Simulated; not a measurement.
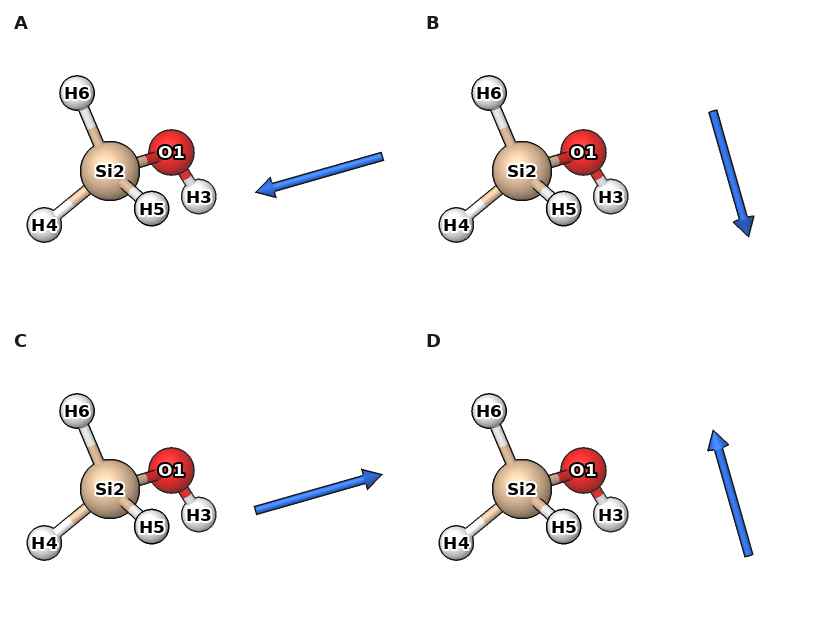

The same molecule four times, each with an arrow. Computed geometry: PBE0-D4/def2-TZVP optimisation. Method: RKS PBE0-D4/def2-TZVP.

Which arrow points along the dipole moment, from the negative to the positive end?

Answer. B. The dipole moment is 1.36 D; it points from the side of H6 to the side of H3 (the outermost atoms at the two ends).

Time and hardware: the PBE0-D4/def2-TZVP relaxation behind this (6 atoms in its input) took 4.6 s on 4 threads of AMD EPYC 7R13. The host was shared, so the time is rough. The program was a development build.
